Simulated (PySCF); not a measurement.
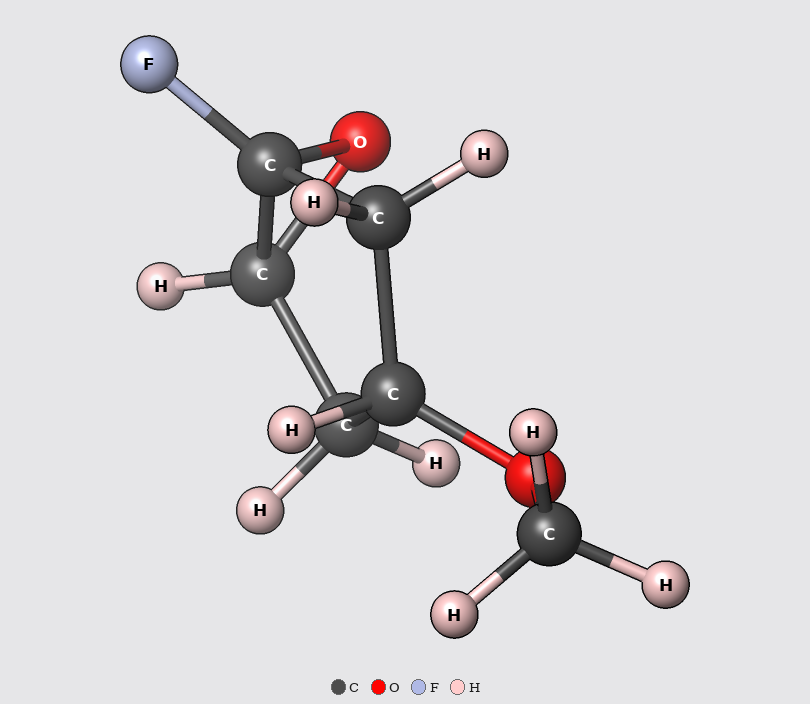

Geometry: a frame of a GFN2-xTB molecular-dynamics simulation, not a minimum. Level of theory: PBE0/pcSseg-1, gas phase (PySCF 2.14.0).

What does the calculation give?

The species is C₆H₉FO₂ (`CO[C@@H]1C[C@@H]2O[C@]2(F)C1`).
- dipole moment: 3.32 D
- HOMO energy (Kohn–Sham orbital): −7.63 eV
- LUMO energy (Kohn–Sham orbital): 1.12 eV
- HOMO–LUMO gap: 8.75 eV

The PBE0/pcSseg-1 NMR shielding run behind this (18 atoms in its input) took 84 s of wall time on one thread (processor not recorded).
